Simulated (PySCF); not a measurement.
**Single-point calculation, with input and output: SnO**

- system: SnO
- method: RHF/sto-3g, mp2 (PySCF 2.14.0)

The run did not end well.

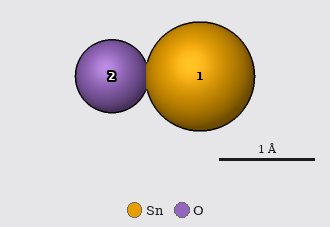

Fig. 1: The input geometry (ball-and-stick view, seen on its broad side; atoms are numbered from 1 in the order of the input). Sticks mark near contacts.

**The input**
```python
from pyscf import gto, scf, mp

mol = gto.M(
    atom='Sn 0 0 0; O 0 0 1.755',
    basis='sto-3g',
    charge=0,
    spin=0,
    unit='bohr',
    symmetry=True,
    verbose=3,
)
mf = scf.RHF(mol)
mf.kernel()
mp.MP2(mf).kernel()
mf.dip_moment()
print('orbital energies (hartree):', mf.mo_energy[..., max(0, mol.nelec[1]-3):mol.nelec[0]+3].round(4))
```

Run on 1 CPU thread, shared host.

Run as:
```bash
python input.py
```

**What the program printed**
```
SCF not converged.
SCF energy = -6033.43547056123
E(RMP2) = -6033.47335316024  E_corr = -0.0378825990091488
E(SCS-RMP2) = -6033.47586526728  E_corr = -0.0403947060568271
Dipole moment(X, Y, Z, Debye):  0.00000,  0.00000,  1.41578
orbital energies (hartree): [-0.6339 -0.333  -0.0497 -0.0497  0.3294  0.918 ]
```

**Outcome**

- outcome: not converged
- SCF energy: −6033.435471 hartree
- dipole moment: 1.42 D
- wall time: 0.92 s

Some settings of this run were drawn to be unusual or wrong. The run did not converge. Its last values are not results.
